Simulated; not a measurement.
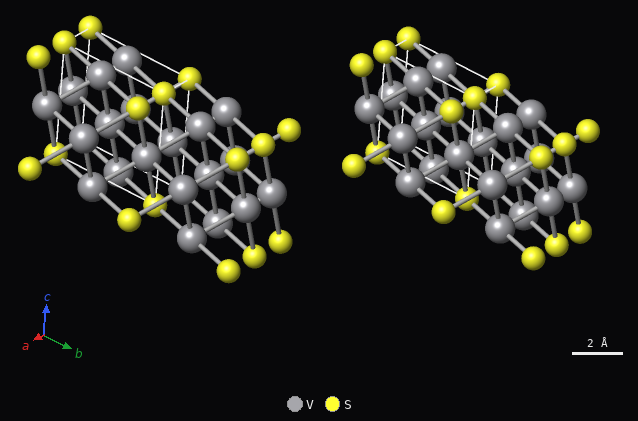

Two geometries of solid V3S (a generated structure, set up in Im-3m) (coarse preliminary run), drawn at one scale. One is the start of a relaxation, the other its converged end. Style: ball-and-stick. Shown: the cell of the calculation, repeated 2 × 2 × 1 with one cell outlined, slightly off an axis.

All numbers below come from an electronic-structure code, DFT PBE, scalar-relativistic, plane waves, PAW. Settings: plane-wave cutoff 420 eV; k-point mesh 4 × 4 × 4; occupations gaussian; smearing width 0.1 eV; collinear spin; cell and atoms relaxed; force threshold 0.04 eV/Å; at most 70 steps.

Which geometry has the lower energy?

The right one is the relaxed one. The energy falls by 442 meV per atom in 2 accepted moves (3 points after the start). All forces vanish by symmetry, so only the cell relaxes. The pressure goes from −21.29 to 0.21 GPa. The SCF was repeated once at an unchanged geometry on a basis and grid sized afresh for the cell, which shifted the energy by 1.5 meV per atom at most. No atom moves by more than 0.005 Å relative to the cell. The drawn cell changes as follows: a = b = c 4.657 → 4.203 Å (−9.8 %); the volume changes by −26.5 %. Near-neighbour distances that change, for instance: V–V 2.689 → 2.427 Å, S–V 2.689 → 2.427 Å. The space group stays Im-3m (No. 229). The program noted that the starting moments weren't kept. The run took 29 s on 1 thread of Intel(R) Xeon(R) Processor @ 2.50GHz (Skylake/Cascade Lake), on a shared host, peak memory 0.38 GiB.
